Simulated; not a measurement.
## Lu3TlC (Pm-3m): from the cell to its phonons

Wanted: vibrations and spectra of Lu3TlC (Pm-3m); the cell is already relaxed. After the zone centre comes a 2×2×2 q mesh on a 8×8×8 k mesh.

Program: an electronic-structure code. Level of theory: DFT PBEsol, scalar-relativistic, plane waves, PAW; PAW set soft_1. Results are calculated unless marked as measured.

### Step 1. The starting structure

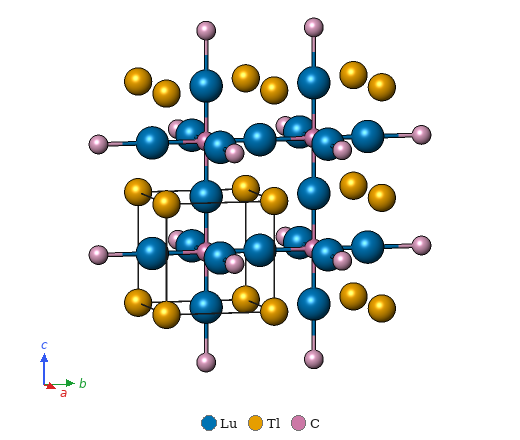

The cell as given, slightly off an axis (lutetium blue, thallium orange, carbon pink). 1×2×2 cells are drawn. Some periodic images of atoms are drawn too.

### Step 2. Linear response at the zone centre

The cell comes from relaxations at this level that are not shown. The zone centre comes first: it holds the modes that light can see, as far as symmetry allows. No field response is asked, since the mesh shows no gap.

The input, input.yaml:

```yaml
crystal:
  lattice:
    - [4.71229544, 0.0, 0.0]
    - [0.0, 4.71229544, 0.0]
    - [0.0, 0.0, 4.71229544]
  atoms:
    - { symbol: Lu, position: [0.5, 0.0, 0.5] }
    - { symbol: Lu, position: [0.0, 0.5, 0.5] }
    - { symbol: Lu, position: [0.5, 0.5, 0.0] }
    - { symbol: Tl, position: [0.0, 0.0, 0.0] }
    - { symbol: C, position: [0.5, 0.5, 0.5] }
kpoints:
  mp_grid: { grid: [8, 8, 8] }
hamiltonian:
  xc: pbesol
  pseudopotentials: { kind: paw, paw: { folder: soft_1 }, xc_functional: pbe }
scf:
  occupations: { method: methfessel_paxton, width: 0.2 }
output:
  eigenvalues: true
phonons:
  method: dfpt
```

Started as:

```bash
$ dft run input.yaml --threads 4 --pin off --max-ram 10240MiB --backend cpu --events-out ev --progress --plain --runs-dir out
```

Numbers of over 12 decimals in the logs are rounded to 6 here.

The program printed:

```text
zone centre: on kpoints.mp_grid the ground state, and the responses unless they are solved on pairs of k-points, stand on 125 of the mesh's 512 k-points, reduced under 8 symmetry operations, with k and −k counted as one. Each operation leaves every solved displacement unchanged or reverses it
Engine: dft, aarch64-unknown-linux-gnu
Pseudopotentials: kind: paw
Pseudopotential: Lu, paw, valence charge 25, recommended cutoff 420 eV (normal), soft_1/Lu.paw
Pseudopotential: Tl, paw, valence charge 13, recommended cutoff 420 eV (normal), soft_1/Tl.paw
Pseudopotential: C, paw, valence charge 4, recommended cutoff 420 eV (normal), soft_1/C.paw
Functional definition: PBEsol
  exchange = pbesol_x
  correlation = pbesol_c
Crystal: 5 atoms, lattice volume = 104.640 Å³
Basis set: ecut = 420 eV, 2103 PW (Γ), exchange–correlation on 64×64×64 points (8 copies of the dense FFT grid, shifted against one another)
Bands: 56, of which v1, the nominal top of the filled ones, is band 46 counted from 1 (45 counted from 0)
Symmetry: 48 space group operations
k-points: 125 of 512 (irreducible under 8 space group operations)
Non-local potential: Lu, projectors of the file, l = 0: 3, l = 1: 2, l = 2: 2, l = 3: 3
Non-local potential: Tl, projectors of the file, l = 0: 2, l = 1: 2, l = 2: 2, l = 3: 1
Non-local potential: C, projectors of the file, l = 0: 2, l = 1: 2, l = 2: 1
PAW form: soft (Blöchl's): semilocal exchange-correlation on the pseudo side does not see the compensation charge
PAW frozen core: Lu, regenerated for the run's functional, and the local potential with it (the file was generated under x = pbe(κ = 0.804, μ = 0.219515), c = pbe(β = 0.066725))
PAW frozen core: Tl, regenerated for the run's functional, and the local potential with it (the file was generated under x = pbe(κ = 0.804, μ = 0.219515), c = pbe(β = 0.066725))
PAW frozen core: C, regenerated for the run's functional, and the local potential with it (the file was generated under x = pbe(κ = 0.804, μ = 0.219515), c = pbe(β = 0.066725))
PAW one-centre angular grid: Lu, 590 points (default); XC on 64 Gauss nodes
PAW one-centre angular grid: Tl, 590 points (default); XC on 64 Gauss nodes
PAW one-centre angular grid: C, 110 points (default); XC on 64 Gauss nodes
Initial density: superposition of atomic densities (chi_scale 0.1, normalization cell, long waves kept (reshape's long-wave potential 0.00 eV rms))
Initial wavefunctions: pseudopotential atomic-orbital guess
Functional: x = pbesol(κ = 0.804, μ = 0.123457), c = pbesol(β = 0.046)
SCF iter   1: F=—  HF=-55385.143103 eV  |F-HF|=—  |Δ(HF+E_count)|=         —  Δρ=5.77e-2  dr2=6.97e0  ethr=3.10e-3  ⟨swp⟩=7.0  Hψ=30464  notcnv=0
preconditioner: auto → Kerker (q_TF=auto, 2.670 Å⁻¹)  [metal: Δε(μ)=0.068 eV  Ē_g=12.511 eV  σ=0.200 eV  W_gap=0.28  n_scr=32 (ndim 8)  ℏωp=33.7 eV  f_vac=0.000  D(μ)=1.25/eV (n_scr^D=6)]
SCF iter   2: F=—  HF=-55383.803274 eV  |F-HF|=—  |Δ(HF+E_count)|=    1.34e0  S|Δr|=    0.00e0  Δρ=2.56e-2  dr2=1.38e0  ethr=3.10e-3  ⟨swp⟩=3.4  Hψ=14684  notcnv=0  defer=406
SCF iter   3: F=—  HF=-55383.538189 eV  |F-HF|=—  |Δ(HF+E_count)|=   2.65e-1  S|Δr|=    0.00e0  Δρ=1.13e-2  dr2=2.09e-1  ethr=1.50e-3  ⟨swp⟩=2.5  Hψ=14109  notcnv=0  defer=405
SCF iter   4: F=—  HF=-55383.511419 eV  |F-HF|=—  |Δ(HF+E_count)|=   2.68e-2  S|Δr|=    0.00e0  Δρ=9.12e-3  dr2=9.51e-2  ethr=2.27e-4  ⟨swp⟩=3.0  Hψ=17229  notcnv=0  defer=405
SCF iter   5: F=—  HF=-55383.451173 eV  |F-HF|=—  |Δ(HF+E_count)|=   6.02e-2  S|Δr|=    0.00e0  Δρ=2.37e-3  dr2=8.48e-3  ethr=1.03e-4  ⟨swp⟩=3.2  Hψ=16670  notcnv=0  defer=396
SCF iter   6: F=—  HF=-55383.449431 eV  |F-HF|=—  |Δ(HF+E_count)|=   1.74e-3  S|Δr|=    0.00e0  Δρ=8.81e-4  dr2=1.53e-3  ethr=9.22e-6  ⟨swp⟩=2.6  Hψ=12568  notcnv=0  defer=396
SCF iter   7: F=—  HF=-55383.449022 eV  |F-HF|=—  |Δ(HF+E_count)|=   4.09e-4  S|Δr|=    0.00e0  Δρ=3.10e-4  dr2=9.43e-5  ethr=1.67e-6  ⟨swp⟩=2.2  Hψ=12478  notcnv=0  defer=396
SCF iter   8: F=—  HF=-55383.448991 eV  |F-HF|=—  |Δ(HF+E_count)|=   3.10e-5  S|Δr|=    0.00e0  Δρ=9.79e-5  dr2=1.04e-5  ethr=1.03e-7  ⟨swp⟩=2.9  Hψ=13603  notcnv=0  defer=396
SCF iter   9: F=—  HF=-55383.448992 eV  |F-HF|=—  |Δ(HF+E_count)|=   1.49e-6  S|Δr|=    0.00e0  Δρ=4.68e-5  dr2=1.78e-6  ethr=1.14e-8  ⟨swp⟩=3.3  Hψ=15665  notcnv=0  defer=396
SCF iter  10: F=—  HF=-55383.448992 eV  |F-HF|=—  |Δ(HF+E_count)|=   2.95e-8  S|Δr|=    0.00e0  Δρ=1.11e-5  dr2=1.59e-7  ethr=1.94e-9  ⟨swp⟩=2.6  Hψ=13605  notcnv=0  defer=396
SCF iter  11: F=—  HF=-55383.448992 eV  |F-HF|=—  |Δ(HF+E_count)|=   5.37e-9  S|Δr|=    0.00e0  Δρ=4.70e-6  dr2=2.36e-8  ethr=1.72e-10  ⟨swp⟩=2.8  Hψ=14259  notcnv=0  defer=396
SCF iter  12: F=—  HF=-55383.448992 eV  |F-HF|=—  |Δ(HF+E_count)|=   2.26e-9  S|Δr|=    0.00e0  Δρ=1.43e-6  dr2=1.43e-9  ethr=2.56e-11  ⟨swp⟩=2.2  Hψ=12323  notcnv=0  defer=396
SCF iter  13: F=—  HF=-55383.448992 eV  |F-HF|=—  |Δ(HF+E_count)|=  2.76e-10  S|Δr|=    0.00e0  Δρ=7.99e-7  dr2=6.79e-10  ethr=1.56e-12  ⟨swp⟩=3.5  Hψ=18653  notcnv=0  defer=396
SCF iter  14: F=—  HF=-55383.448992 eV  |F-HF|=—  |Δ(HF+E_count)|=  5.68e-10  S|Δr|=    0.00e0  Δρ=2.50e-7  dr2=7.65e-11  ethr=1.00e-12  ⟨swp⟩=3.1  Hψ=14203  notcnv=0  defer=396
SCF iter  15: F=—  HF=-55383.448992 eV  |F-HF|=—  |Δ(HF+E_count)|=    0.00e0  S|Δr|=    0.00e0  Δρ=7.90e-8  dr2=1.01e-11  ethr=1.00e-12  ⟨swp⟩=1.0  Hψ=6608  notcnv=0  defer=396
SCF iter  16: F=-55383.448992 eV  HF=-55383.448992 eV  |F-HF|=0.00e0  |Δ(HF+E_count)|=  1.46e-11  S|Δr|=    0.00e0  Δρ=2.22e-8  dr2=4.75e-13  ethr=1.00e-12  ⟨swp⟩=18.1  Hψ=61838  notcnv=0
SCF 1 converged in 16 iterations: F = -55383.448992 eV  dr2 = 4.75e-13
  greatest PAW one-centre occupation: 0.998 electrons in one spin orbital (limit 2), on the Lu atom at site 2 (counted from 0), in its partial waves of l = 0
DFPT response loops at Γ: preconditioner auto → Kerker (q_TF=auto, 2.670 Å⁻¹) (partly filled bands, converged f_vac=0.000); β = 1.00, the filter's whole step (`scf.mixing.beta` (0.50) is not read by the response loops under this deck's `scf.mixing.preconditioner`; to damp them name `kerker` or `kerker_dos`, under which they read `scf.mixing.beta`, and type it under 1.00, their step now; both keys bind the ground state too); Broyden in place of MSR1
SCF converged after 16 iterations
Stability not checked: this state was not tested for a lower state beside it, because cold or Methfessel-Paxton smearing, or corrected tetrahedra, fill the levels in a way that the test cannot read (fill_not_monotonic; see scf.lower_state_search)
Free energy (F): -55383.448992 eV
Harris-Foulkes:  -55383.448992 eV  (|F-HF|=0.00e0)
Internal energy: -55383.453287 eV  (E = F + TS)
E sigma→0 (E₀):  -55383.450066 eV
Entropy (-TS):   0.004295 eV (0.859 meV/atom)
Fermi energy:    14.754906 eV
--- Per-component energies (eV) ---
  E_band       = 206.667814
  E_kinetic    = 1617.198246
  E_local      = -21138.434338  (includes V_loc(G=0)·N_el)
  E_nonlocal   = 2390.613007
  E_hartree    = 8851.298844
  E_xc         = -853.239738
  E_vxc        = -942.332560  (∫ρ·V_xc dr)
  E_paw        = -32035.817464  (= ΣΔE_a)
  E_vpaw       = 577.025860  (= ΣTr[D̂ρ^β])
  E_aug_tail   = -0.000078  (compensation charges beyond the density's cutoff)
  E_ewald      = -14218.706852
  E_core_change = 3.635087  (= ΣΔE_core)
  E_smearing   = 0.004295  (= −TS)
  E_closure    = -0.000000  (closes the sum)
  Σ components = -55383.448992   (vs F -55383.448992, Δ=0.00e0)
--- Band table (eV; the first three rows and the last of 125) ---
  k-point 0: bands = [... 42 lower, 14.1730, 14.3134, 14.3134, 14.8795, 14.8795, 14.8795, 17.0273, 17.0273, ... 6 higher]
  k-point 1: bands = [... 42 lower, 14.0885, 14.4640, 14.5524, 14.7801, 14.7801, 14.9208, 16.2062, 17.2017, ... 6 higher]
  k-point 2: bands = [... 42 lower, 13.9153, 13.9153, 14.5555, 14.5555, 14.8976, 15.0293, 16.1029, 17.6520, ... 6 higher]
  k-point 124: bands = [... 42 lower, 10.7016, 14.1034, 14.1034, 14.1034, 16.4552, 16.4552, 16.4552, 17.1818, ... 6 higher]
--- Phonons (Γ-DFPT): 4 representative perturbations + reference, on 125 of 512 k-points (Σ response iterations 12) ---
  k mesh reduced under 8 symmetry operations, with k and −k counted as one. Each operation leaves every solved displacement unchanged or reverses it
  ASR residual: 3.329e-5 → 0.000e0 eV/Å²; symmetrization residual: 1.853e-6 eV/Å²
  ASR residual per site (eV/Å²): 2.43e-5 2.43e-5 2.43e-5 1.15e-5 3.33e-5
  Γ frequencies (cm⁻¹): 0.00 0.00 0.00 78.49 78.49 78.49 82.22 82.22 82.22 144.30 144.30 144.30 382.40 382.40 382.40
  non-analytic LO–TO correction: not included (Born effective charges unavailable; polar crystals: no LO–TO splitting at Γ)
```

The job ended after 91 s (4 threads of Arm Neoverse V2, shared host; peak memory 2.4 GiB; 5.8 min of CPU time).

Numbers from this step:

```yaml
volume_per_atom: 20.93 Å³
gap_on_the_k_mesh: 0 eV
sum_rule_residual_before_enforcement: 3.33e-5 eV/Å²
point_group: m-3m
highest_optical_mode_at_the_zone_centre_no_lo_to_term: 382.4 cm⁻¹
lowest_optical_zone_centre_mode: 78.49 cm⁻¹
```

Patterns of degenerate modes are one choice out of their space. Modes at Γ, with each element's share of the kinetic energy:

```csv
mode,frequency (cm⁻¹),symmetry,Lu %,Tl %,C %
1,0.0,acoustic,71,28,2
2,0.0,acoustic,71,28,2
3,0.0,acoustic,71,28,2
4,78.5,T1u,28,72,0
5,78.5,T1u,28,72,0
6,78.5,T1u,28,72,0
7,82.2,T2u,100,0,0
8,82.2,T2u,100,0,0
9,82.2,T2u,100,0,0
10,144.3,T1u,99,0,1
11,144.3,T1u,99,0,1
12,144.3,T1u,99,0,1
13,382.4,T1u,2,0,97
14,382.4,T1u,2,0,97
15,382.4,T1u,2,0,97
```

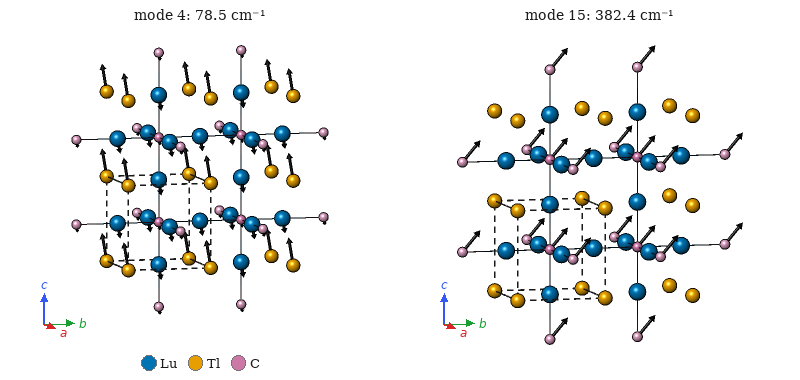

Displacement patterns of modes 4 and 15 at Γ; arrows are exaggerated. 1×2×2 cells are drawn. Some periodic images of atoms are drawn too.

Before it was imposed, the acoustic sum rule was missed by 3.3e-5 eV/Å². Small misses are needed for a sound result but don't prove that mesh and cutoff are converged. The lowest optical mode is real, 78.5 cm⁻¹.

(Continued in part 2 of 2.)

[Logs are printed without paths, hosts, clocks, repeated set-up lines and the standing remarks that a program may print on its own settings, such as how far it seeks lower states.]

[Hosts, paths, dates, database ids (printed as entryN), source tags and the programs' standing remarks are cut or masked in the printed files.]
